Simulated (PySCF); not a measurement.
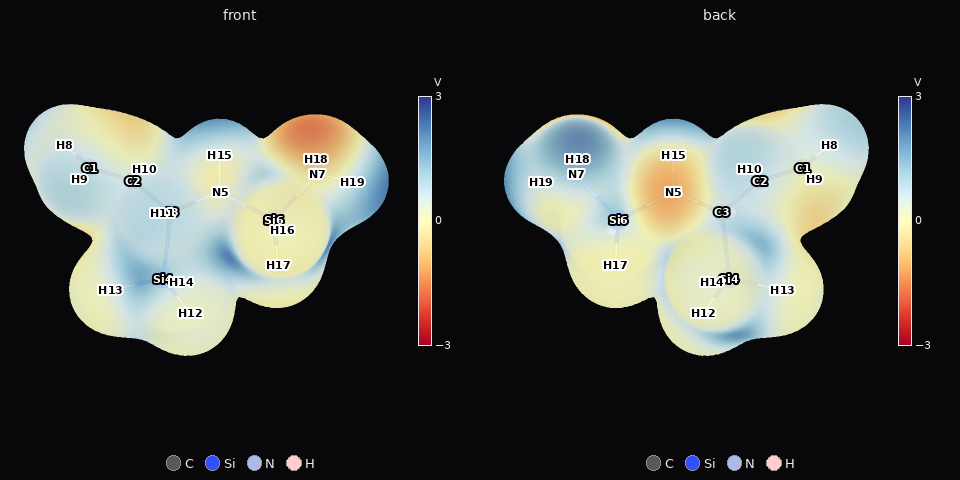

C3H12N2Si2. The electrostatic potential painted on the density surface at 0.004 e/bohr³, seen from the front and from behind; the colour scale runs from red (negative) to blue (positive).

Geometry: GFN2-xTB.

Level of theory: PySCF 2.14.0, CAM-B3LYP/def2-SVPD, SCF density, gas phase.

| atom | x (Å) | y (Å) | z (Å) |
| --- | --- | --- | --- |
| C | -2.0742 | 2.1717 | -0.8720 |
| C | -1.2056 | 1.1841 | -1.0037 |
| C | -0.6526 | 0.3717 | 0.1185 |
| Si | -1.6458 | -1.2696 | 0.2006 |
| N | 0.7682 | 0.1657 | -0.0845 |
| Si | 1.7782 | -0.8627 | 0.8456 |
| N | 3.3488 | -0.4968 | 0.2250 |
| H | -2.4552 | 2.7177 | -1.7183 |
| H | -2.4474 | 2.4686 | 0.0951 |
| H | -0.8386 | 0.9043 | -1.9828 |
| H | -0.8358 | 0.9103 | 1.0640 |
| H | -1.3765 | -1.9503 | 1.4673 |
| H | -3.0643 | -0.9056 | 0.1369 |
| H | -1.2981 | -2.1195 | -0.9365 |
| H | 1.2137 | 1.0280 | -0.3711 |
| H | 1.8900 | -0.5868 | 2.2853 |
| H | 1.2897 | -2.2337 | 0.6335 |
| H | 3.4693 | -0.5283 | -0.7750 |
| H | 4.1263 | -0.9596 | 0.6648 |

**Where is the surface potential most negative and most positive?**

The most negative region (about −1.6 V) lies over N7, the most positive (about +2.1 V) over Si6, H18 and H19. N7 is a likely acceptor of a hydrogen bond.

**How polar is the molecule by this calculation?**

Its dipole moment is 0.75 D.

Timing: the TDDFT CAM-B3LYP/def2-SVPD run behind this (19 atoms in its input) took 2.3 min of wall time on one thread of Arm Neoverse N1, with a peak memory of 1.2 GiB. The host was shared with other jobs.
